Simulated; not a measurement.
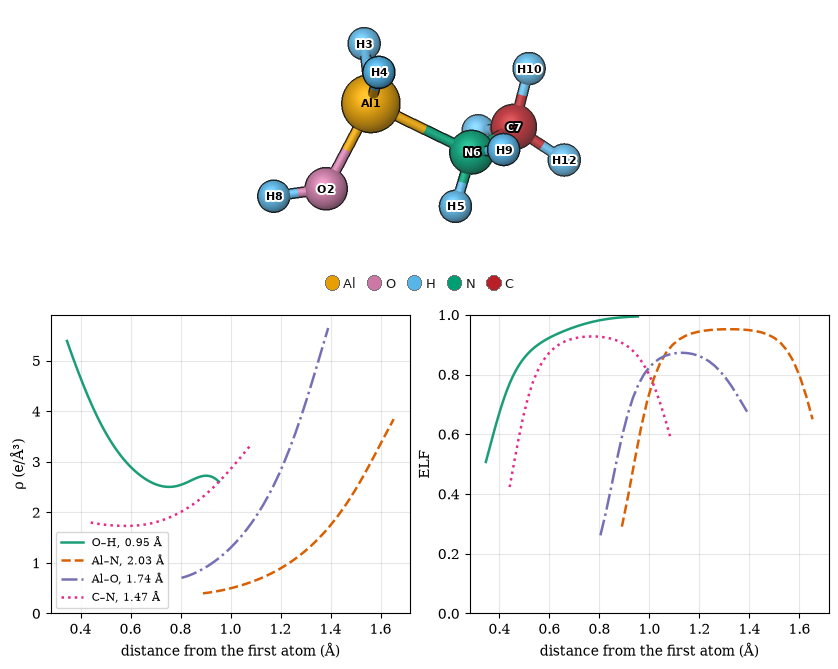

Figure 1: CH₈AlNO. Electron density and ELF along straight lines between neighbouring atoms. The curves leave out the atomic cores. The structure is drawn too.

The reactant side of a reaction path; geometry: PBE0-D4/def2-TZVP.

These are results of RKS PBE0-D4/def2-TZVPP, not measurements.

Input

```
crystal:
  periodic: [false, false, false]
  atoms:
    - {symbol: Al, position_ang: [-1.132476, -0.714744, 0.462315]}
    - {symbol: O, position_ang: [-0.124208, -1.568482, 1.591466]}
    - {symbol: H, position_ang: [-1.317536, -1.351871, -0.996702]}
    - {symbol: H, position_ang: [-2.349191, 0.142571, 1.060456]}
    - {symbol: H, position_ang: [1.020309, 0.342559, 0.840683]}
    - {symbol: N, position_ang: [0.321932, 0.678319, 0.179962]}
    - {symbol: C, position_ang: [0.892126, 0.797224, -1.168855]}
    - {symbol: H, position_ang: [-0.391290, -2.349670, 2.068706]}
    - {symbol: H, position_ang: [0.006327, 1.582179, 0.516576]}
    - {symbol: H, position_ang: [0.117543, 1.133501, -1.856886]}
    - {symbol: H, position_ang: [1.224453, -0.186356, -1.497664]}
    - {symbol: H, position_ang: [1.731910, 1.494871, -1.200158]}
basis:
  gaussian: {orbitals: def2-TZVPP}
hamiltonian: {xc: pbe0, dispersion: d4}
output: {orbitals: {seedname: orbitals}}
```

Run with:

```sh
dft run in.yaml --threads 4 --pin off --events-out ev --progress --plain --max-ram 9574MiB
```

**What can be read from the curves?**

O–H (0.95 Å): the density is about 3.8 e/Å³ at the midpoint; the ELF climbs to about 1 towards the hydrogen, as it does in any bond to H; an ordinary covalent bond to hydrogen.
Al–N (2.03 Å): ρ at the midpoint is about 0.52 e/Å³; the ELF peaks at about 0.95 in the valence shell of N, 0.7 Å from its nucleus, and is about 0.80 at the midpoint.
Al–O (1.74 Å): ρ at the midpoint is about 0.83 e/Å³; the ELF peaks at about 0.85 in the valence shell of O, 0.6 Å from its nucleus, and is about 0.50 at the midpoint.
C–N (1.47 Å): ρ is about 1.9 e/Å³ halfway; the ELF peaks at about 0.95 between the atoms; localised, covalent bonding.

Cost: the PBE0-D4/def2-TZVPP run behind this (12 atoms in its input) took 4.6 s of wall time on 4 threads of Intel Xeon at 2.5 GHz. The host was shared, so the time is rough. The program was a development build.
